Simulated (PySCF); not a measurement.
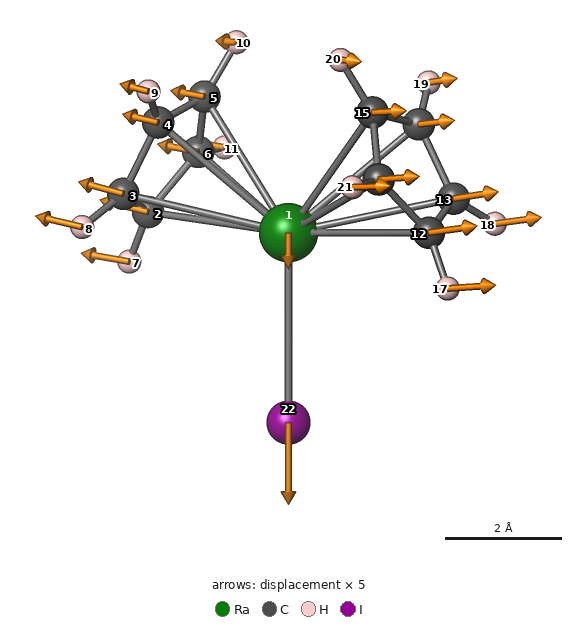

This is a relaxation of C$_{10}$H$_{10}$IRa (charge −1). The starting structure is drawn; orange arrows show the displacements, magnified 5 times. The two geometries are superimposed by the best rigid fit.

Style: ball-and-stick. Shown at a tilt.

All numbers below come from RKS PBE, Ra CRENBL with ECP78, C def2-SVP, H def2-SVP, I def2-SVP with ECP28; non-relativistic Hamiltonian with scalar-relativistic core potentials; density fitting in PySCF.

Input
```
mol = gto.M(atom='''
Ra     0.00000    -0.00000     0.53830
C      2.92790    -0.31320     0.71710
C      2.69670     1.01480     1.17140
C      2.05230     0.94030     2.43730
C      1.88530    -0.43360     2.76540
C      2.42650    -1.20830     1.70220
H      3.45000    -0.59530    -0.19860
H      3.01050     1.92890     0.66500
H      1.78570     1.78740     3.07130
H      1.46830    -0.82420     3.69500
H      2.49690    -2.29680     1.67410
C     -2.92790     0.31320     0.71710
C     -2.69670    -1.01480     1.17140
C     -2.05230    -0.94030     2.43730
C     -1.88530     0.43360     2.76540
C     -2.42650     1.20830     1.70220
H     -3.45000     0.59530    -0.19860
H     -3.01050    -1.92890     0.66500
H     -1.78570    -1.78740     3.07130
H     -1.46830     0.82420     3.69500
H     -2.49690     2.29680     1.67410
I     -0.00000     0.00000    -2.76320''',
    basis={'Ra': 'CRENBL', 'C': 'def2-SVP', 'H': 'def2-SVP', 'I': 'def2-SVP'},
    ecp={'Ra': 'CRENBL', 'I': 'def2-SVP'},
    charge=-1, spin=0)
mf = dft.RKS(mol, xc='PBE')
mf.grids.atom_grid = (50, 194)  # f atoms: at least (60, 302), unpruned
mf = mf.density_fit()  # Ra AutoAux, C def2-universal-JKFIT, H def2-universal-JKFIT, I def2-universal-JKFIT
mf.conv_tol = 1e-08; mf.max_cycle = 55
mf.kernel(dm0)
# quasi-Newton relaxation in Cartesian coordinates to a largest gradient under 0.00045 Eh/bohr, steps kept in the point group
```

Launched with:
```bash
OMP_NUM_THREADS=4 python run.py
```

### Which element moves most?

Iodine: up to 0.29 Å, against 0.19 Å for carbon.

### What did the optimiser do to the structure, and how much energy did it gain?

The energy falls by 0.421 eV in 11 geometry steps. The largest force component goes from 1.1 to 0.016 eV/Å. The largest move after the best rigid fit is that of I22, 0.29 Å. By element the largest moves are I 0.29 Å, C 0.19 Å, H 0.19 Å, Ra 0.13 Å. Among the contacts that change: Ra1–C12 2.950 → 3.153 Å, Ra1–I22 3.301 → 3.461 Å, C12–H17 1.091 → 1.100 Å, C12–C16 1.422 → 1.426 Å. Bond angles that change, for instance: Ra1–C15–H20 116.8° → 113.9°, Ra1–C4–H9 116.8° → 114.6°. The run took 2.9 min on 4 threads of Intel(R) Xeon(R) 6975P-C (Granite Rapids), with other jobs on the host, peak memory 3.4 GiB.

Limits of the set-up: the basis has no diffuse functions, which an anion needs.
